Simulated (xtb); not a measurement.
SiBrCl$_{3}$: molecular dynamics

System: SiBrCl$_{3}$, SMILES Cl[Si](Cl)(Cl)Br.
Method: GFN2-xTB, GBSA solvent ch2cl2 (xtb 6.7.1).

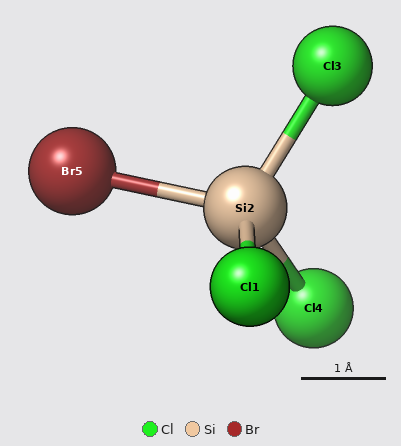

**Figure 1.** The input geometry (ball-and-stick view, seen at a tilt; atoms are numbered from 1 in the order of the input). Bond lengths as drawn: Br–Si 2.20 Å and Cl–Si 2.00 to 2.05 Å.

Key numbers:

| quantity | value |
| --- | --- |
| outcome | finished |
| trajectory | 10 frames kept, 270 fs |
| electrons treated | 32 |
| potential energy (first step) | −19.634929 hartree |
| dispersion energy (first step) | −0.007275 hartree |
| solvation energy (first step) | −0.009134 hartree |
| basis functions (first step) | 50 |
| hardware | 1 thread of Intel Xeon @ 2.50GHz (Skylake/Cascade Lake), 16 GiB of memory available, shared host |
| wall time | 5.3 s |
| peak memory | 0.07 GiB |

So short a trajectory is not equilibrated.

Input (coord):
```
$coord angs
    -0.8359170    -0.2222640     1.8060910  Cl
     0.0223030    -0.0417380     0.0123280  Si
     1.7019210    -1.1392670    -0.0519970  Cl
    -1.2791100    -0.7082180    -1.4186590  Cl
     0.4957950     2.0658870    -0.3814790  Br
$end
```

File xcontrol:
```
$md
   temp=300
   time=0.3
   step=1
   dump=30
   hmass=1
   shake=0
   nvt=false
$end
```

Run as:
```bash
xtb coord --md --gbsa ch2cl2 --input xcontrol --gfn 2 > coord.out 2> xtb.err
```

What the program printed:
```
* xtb version 6.7.1
   ID    Z sym.   atoms
    1   17 Cl     1, 3, 4
    2   14 Si     2
    3   35 Br     5

           -------------------------------------------------
          |                Calculation Setup                |
           -------------------------------------------------

          program call               : xtb coord --md --gbsa ch2cl2 --input xcontrol --gfn 2
          coordinate file            : coord
          omp threads                :                     1

           -------------------------------------------------
          |                 G F N 2 - x T B                 |
           -------------------------------------------------

      * Hamiltonian:
        H0-scaling (s, p, d)           1.850000    2.230000    2.230000
        zeta-weighting                 0.500000
      * Dispersion:
        s8                             2.700000
        a1                             0.520000
        a2                             5.000000
        s9                             5.000000
      * Repulsion:
        kExp                           1.500000    1.000000
        rExp                           1.000000
      * Coulomb:
        alpha                          2.000000
        third order                    shell-resolved
        anisotropic                    true
        a3                             3.000000
        a5                             4.000000
        cn-shift                       1.200000
        cn-exp                         4.000000
        max-rad                        5.000000

      * Solvation model:               GBSA
        Solvent                        ch2cl2
        Parameter file                 internal GFN2-xTB/GBSA
        Dielectric constant                8.9300E+00
        Reference state                gsolv [1 M gas/solution]
        Free energy shift                  4.4408E-03 Eh       2.7867E+00 kcal/mol
        Temperature                        3.0000E+02 K
        Density                            1.3300E+00 kg/L
        Solvent mass                       8.4930E+01 g/mol
        Interaction kernel             Still
        Born radius scaling (c1)           1.4917E+00
        Born radii integrator          GBOBC
        Born offset                        0.0000E+00 a0       0.0000E+00 AA
        H-bond correction              false
        Ion screening                  false
        Surface tension                    1.0000E-05 Eh       1.5569E+01 dyn/cm
        Grid points                               230 per atom

          ...................................................
          :                      SETUP                      :
          :.................................................:
          :  # basis functions                  50          :
          :  # atomic orbitals                  45          :
          :  # shells                           15          :
          :  # electrons                        32          :
          :  max. iterations                   250          :
          :  Hamiltonian                  GFN2-xTB          :
          :  restarted?                      false          :
          :  GBSA solvation                   true          :
          :  PC potential                    false          :
          :  electronic temp.          300.0000000     K    :
          :  accuracy                    1.0000000          :
          :  -> integral cutoff          0.2500000E+02      :
          :  -> integral neglect         0.1000000E-07      :
          :  -> SCF convergence          0.1000000E-05 Eh   :
          :  -> wf. convergence          0.1000000E-03 e    :
          :  Broyden damping             0.4000000          :
          :  net charge                          0          :
          :  unpaired electrons                  0          :
          ...................................................

 iter      E             dE          RMSdq      gap      omega  full diag
   1    -19.4955534 -0.194956E+02  0.816E+00    7.78       0.0  T
   2    -19.5858414 -0.902880E-01  0.533E+00    6.11       1.0  T
   3    -19.6373760 -0.515346E-01  0.296E+00    7.18       1.0  T
   4    -19.6487329 -0.113569E-01  0.215E+00    6.24       1.0  T
   5    -19.6617682 -0.130353E-01  0.118E+00    6.67       1.0  T
   6    -19.6391969  0.225713E-01  0.232E+00    7.13       1.0  T
   7    -19.6616348 -0.224379E-01  0.961E-01    6.88       1.0  T
   8    -19.6608764  0.758435E-03  0.934E-01    6.58       1.0  T
   9    -19.6647672 -0.389080E-02  0.926E-02    6.75       1.0  T
  10    -19.6646876  0.795424E-04  0.138E-01    6.78       1.0  T
  11    -19.6647548 -0.672013E-04  0.662E-02    6.74       1.0  T
  12    -19.6647742 -0.194261E-04  0.729E-03    6.75       6.1  T
  13    -19.6647721  0.212188E-05  0.222E-02    6.75       2.0  T
  14    -19.6647743 -0.220202E-05  0.103E-03    6.75      43.4  T
  15    -19.6647743  0.704017E-08  0.135E-03    6.75      33.2  T
  16    -19.6647743 -0.421663E-08  0.926E-04    6.75      48.3  T
  17    -19.6647743 -0.231121E-08  0.672E-04    6.75      66.6  T

   *** convergence criteria satisfied after 17 iterations ***

         #    Occupation            Energy/Eh            Energy/eV
      -------------------------------------------------------------
         1        2.0000           -1.1088453             -30.1732
       ...           ...                  ...                  ...
        10        2.0000           -0.4796574             -13.0521
        11        2.0000           -0.4687660             -12.7558
        12        2.0000           -0.4684751             -12.7479
        13        2.0000           -0.4671211             -12.7110
        14        2.0000           -0.4639064             -12.6235
        15        2.0000           -0.4568070             -12.4304
        16        2.0000           -0.4563550             -12.4181 (HOMO)
        17                         -0.2081953              -5.6653 (LUMO)
        18                         -0.2049147              -5.5760
        19                         -0.2009265              -5.4675
        20                         -0.1672496              -4.5511
        21                         -0.0489083              -1.3309
       ...                                ...                  ...
        45                          1.0572497              28.7692
      -------------------------------------------------------------
                  HL-Gap            0.2481598 Eh            6.7528 eV
             Fermi-level           -0.3322751 Eh           -9.0417 eV

 SCC (total)                   0 d,  0 h,  0 min,  0.027 sec
 SCC setup                      ...        0 min,  0.000 sec (  0.891%)
 Dispersion                     ...        0 min,  0.000 sec (  0.140%)
 classical contributions        ...        0 min,  0.000 sec (  0.059%)
 integral evaluation            ...        0 min,  0.004 sec ( 12.964%)
 iterations                     ...        0 min,  0.016 sec ( 58.911%)
 molecular gradient             ...        0 min,  0.007 sec ( 26.373%)
 printout                       ...        0 min,  0.000 sec (  0.594%)

         :::::::::::::::::::::::::::::::::::::::::::::::::::::
         ::                     SUMMARY                     ::
         :::::::::::::::::::::::::::::::::::::::::::::::::::::
         :: total energy             -19.634929090284 Eh    ::
         :: total w/o Gsasa/hb       -19.627352946457 Eh    ::
         :: gradient norm              0.011914594024 Eh/a0 ::
         :: HOMO-LUMO gap              6.752771420852 eV    ::
         ::.................................................::
         :: SCC energy               -19.664771258675 Eh    ::
         :: -> isotropic ES            0.033569605664 Eh    ::
         :: -> anisotropic ES         -0.010033766451 Eh    ::
         :: -> anisotropic XC         -0.030392819673 Eh    ::
         :: -> dispersion             -0.007274871249 Eh    ::
         :: -> Gsolv                  -0.009133720913 Eh    ::
         ::    -> Gelec               -0.001557577086 Eh    ::
         ::    -> Gsasa               -0.012016973001 Eh    ::
         ::    -> Ghb                  0.000000000000 Eh    ::
         ::    -> Gshift               0.004440829173 Eh    ::
         :: repulsion energy           0.029842168391 Eh    ::
         :: add. restraining           0.000000000000 Eh    ::
         :: total charge              -0.000000000000 e     ::
         :::::::::::::::::::::::::::::::::::::::::::::::::::::

           -------------------------------------------------
          |                Property Printout                |
           -------------------------------------------------

    * Orbital Energies and Occupations

         #    Occupation            Energy/Eh            Energy/eV
      -------------------------------------------------------------
         1        2.0000           -1.1088453             -30.1732
       ...           ...                  ...                  ...
         4        2.0000           -0.8699389             -23.6722
         5        2.0000           -0.6938126             -18.8796
         6        2.0000           -0.5185131             -14.1095
         7        2.0000           -0.5170930             -14.0708
         8        2.0000           -0.5138275             -13.9820
         9        2.0000           -0.4798375             -13.0570
        10        2.0000           -0.4796574             -13.0521
        11        2.0000           -0.4687660             -12.7558
        12        2.0000           -0.4684751             -12.7479
        13        2.0000           -0.4671211             -12.7110
        14        2.0000           -0.4639064             -12.6235
        15        2.0000           -0.4568070             -12.4304
        16        2.0000           -0.4563550             -12.4181 (HOMO)
        17                         -0.2081953              -5.6653 (LUMO)
        18                         -0.2049147              -5.5760
        19                         -0.2009265              -5.4675
        20                         -0.1672496              -4.5511
        21                         -0.0489083              -1.3309
        22                         -0.0485255              -1.3204
        23                         -0.0281709              -0.7666
        24                         -0.0258605              -0.7037
        25                         -0.0235843              -0.6418
        26                         -0.0210783              -0.5736
        27                         -0.0208725              -0.5680
       ...                                ...                  ...
        45                          1.0572497              28.7692
      -------------------------------------------------------------
                  HL-Gap            0.2481598 Eh            6.7528 eV
             Fermi-level           -0.3322751 Eh           -9.0417 eV

     #   Z          covCN         q      C6AA      α(0)
     1  17 Cl       0.827    -0.160   104.071    15.606
     2  14 Si       3.241     0.577   128.640    23.513
     3  17 Cl       0.825    -0.169   104.370    15.629
     4  17 Cl       0.822    -0.209   105.656    15.725
     5  35 Br       0.864    -0.039   185.888    21.982

 Mol. C6AA /au·bohr⁶  :       3063.353084
 Mol. C8AA /au·bohr⁸  :     160027.541617
 Mol. α(0) /au        :         92.454596

Wiberg/Mayer (AO) data.
largest (>0.10) Wiberg bond orders for each atom

 ---------------------------------------------------------------------------
     #   Z sym  total        # sym  WBO       # sym  WBO       # sym  WBO
 ---------------------------------------------------------------------------
     1  17 Cl   1.309 --     2 Si   1.126
     2  14 Si   4.451 --     5 Br   1.160     1 Cl   1.126     3 Cl   1.111
                             4 Cl   1.053
     3  17 Cl   1.294 --     2 Si   1.111
     4  17 Cl   1.233 --     2 Si   1.053
     5  35 Br   1.343 --     2 Si   1.160
 ---------------------------------------------------------------------------

Topologies differ in total number of bonds
Writing topology from bond orders to xtbtopo.mol

molecular dipole:
                 x           y           z       tot (Debye)
 q only:        0.202       0.515       0.073
   full:       -0.365      -1.749       0.368       4.637
molecular quadrupole (traceless):
                xx          xy          yy          xz          yz          zz
 q only:       -0.825       0.369       1.624      -0.621      -0.675      -0.799
  q+dip:        5.022      -3.936     -10.359       0.544       2.901       5.338
   full:        5.101      -3.952     -10.520       0.629       2.989       5.419

           -------------------------------------------------
          | TOTAL ENERGY              -19.634929090284 Eh   |
          | GRADIENT NORM               0.011914594024 Eh/α |
          | HOMO-LUMO GAP               6.752771420852 eV   |
           -------------------------------------------------
           -------------------------------------------------
          |               Molecular Dynamics                |
           -------------------------------------------------
 trajectories on xtb.trj or xtb.trj.<n>

 MD time /ps        :    0.30
 dt /fs             :    1.00
 SCC accuracy       :    2.00
 temperature /K     :  300.00
 max steps          :   300
 block length (av.) :  5000
 dumpstep(trj) /fs  :   30.00    30
 dumpstep(coords)/fs: 1000.00  1000
 H atoms mass (amu) :     1
 # deg. of freedom  :    15
 SHAKE off
         time (ps)    <Epot>      Ekin   <T>   T     Etot       error
      0    0.00      0.00000   0.0143    0.    0.   -19.62068    0.0000
    200    0.20    -19.53277   0.0027  209.  114.   -19.62518   -0.0002
 average properties
 Epot               :  -19.565173770072413
 Epot (accurate SCC):  -19.630312375077423
 Ekin               :   4.9252824739814899E-003
 Etot               :  -19.560248487598432
 T                  :   207.37102151147354
 normal exit of md()

------------------------------------------------------------------------
------------------------------------------------------------------------
 total:
 *  cpu-time:     0 d,  0 h,  0 min,  5.247 sec
 * ratio c/w:     1.000 speedup
 SCF:
 *  cpu-time:     0 d,  0 h,  0 min,  0.028 sec
 * ratio c/w:     0.999 speedup
 MD:
 *  cpu-time:     0 d,  0 h,  0 min,  5.201 sec
 * ratio c/w:     1.000 speedup
```

Trajectory as extended XYZ (Å, eV, eV/Å), 10 frames, from step=0 to step=9:
```
5
Properties=species:S:1:pos:R:3 step=0 time_fs=0.0 energy=-534.29364
Cl   -0.8359   -0.2223    1.8061
Si    0.0223   -0.0417    0.0123
Cl    1.7019   -1.1393   -0.0520
Cl   -1.2791   -0.7082   -1.4187
Br    0.4958    2.0659   -0.3815
5
Properties=species:S:1:pos:R:3 step=1 time_fs=30.0 energy=-534.23533
Cl   -0.8869   -0.1839    1.8463
Si   -0.0314   -0.0522   -0.0256
Cl    1.7708   -1.0318   -0.0809
Cl   -1.2942   -0.6723   -1.4144
Br    0.5161    1.9929   -0.3691
5
Properties=species:S:1:pos:R:3 step=2 time_fs=60.0 energy=-534.07440
Cl   -0.9108   -0.1619    1.8305
Si    0.0083   -0.1504    0.0984
Cl    1.7904   -0.9638   -0.1052
Cl   -1.3689   -0.6902   -1.4717
Br    0.5372    1.9954   -0.3695
5
Properties=species:S:1:pos:R:3 step=3 time_fs=90.0 energy=-534.10396
Cl   -0.9480   -0.1826    1.8501
Si   -0.0469   -0.0492   -0.0615
Cl    1.8199   -1.0197   -0.1125
Cl   -1.3051   -0.6905   -1.3689
Br    0.5317    1.9940   -0.3643
5
Properties=species:S:1:pos:R:3 step=4 time_fs=120.0 energy=-534.17657
Cl   -0.8958   -0.2127    1.7440
Si    0.0640   -0.0586    0.0609
Cl    1.7069   -1.0791   -0.0938
Cl   -1.3147   -0.7475   -1.3662
Br    0.5240    2.0623   -0.3697
5
Properties=species:S:1:pos:R:3 step=5 time_fs=150.0 energy=-534.20472
Cl   -0.8954   -0.2404    1.8092
Si    0.0312   -0.0098   -0.0346
Cl    1.7190   -1.2212   -0.0771
Cl   -1.2730   -0.7698   -1.3602
Br    0.5114    2.1303   -0.3751
5
Properties=species:S:1:pos:R:3 step=6 time_fs=180.0 energy=-534.21093
Cl   -0.8444   -0.2250    1.8333
Si    0.0400   -0.0025   -0.0390
Cl    1.6729   -1.2610   -0.0595
Cl   -1.2333   -0.7576   -1.4021
Br    0.4886    2.1332   -0.3735
5
Properties=species:S:1:pos:R:3 step=7 time_fs=210.0 energy=-534.18865
Cl   -0.7637   -0.1681    1.8062
Si    0.0517   -0.0440    0.0494
Cl    1.6196   -1.2128   -0.0478
Cl   -1.2119   -0.7072   -1.4711
Br    0.4628    2.0788   -0.3671
5
Properties=species:S:1:pos:R:3 step=8 time_fs=240.0 energy=-534.12998
Cl   -0.7825   -0.1170    1.9270
Si   -0.0357   -0.0553   -0.0617
Cl    1.7183   -1.2135   -0.0510
Cl   -1.1941   -0.6289   -1.5071
Br    0.4502    2.0257   -0.3642
5
Properties=species:S:1:pos:R:3 step=9 time_fs=270.0 energy=-534.05824
Cl   -0.7732   -0.0998    1.8803
Si    0.0225   -0.1560    0.1042
Cl    1.7129   -1.1408   -0.0512
Cl   -1.2618   -0.6108   -1.5797
Br    0.4581    2.0131   -0.3696
```

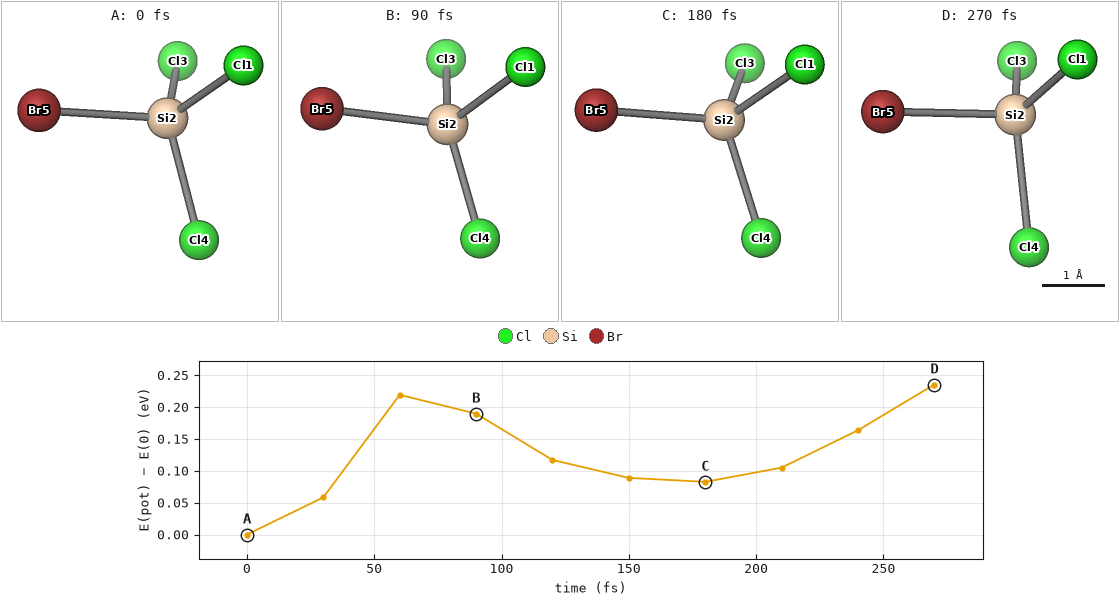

**Figure 2.** Frames of the molecular dynamics (ball-and-stick, seen at a tilt) above the curves, on which the letters mark them. The trajectory kept here has 10 frames over 270 fs. The potential energy ends 0.235 eV above its first value. After an unweighted best fit of the last frame on the first, the root-mean-square displacement is 0.13 Å.
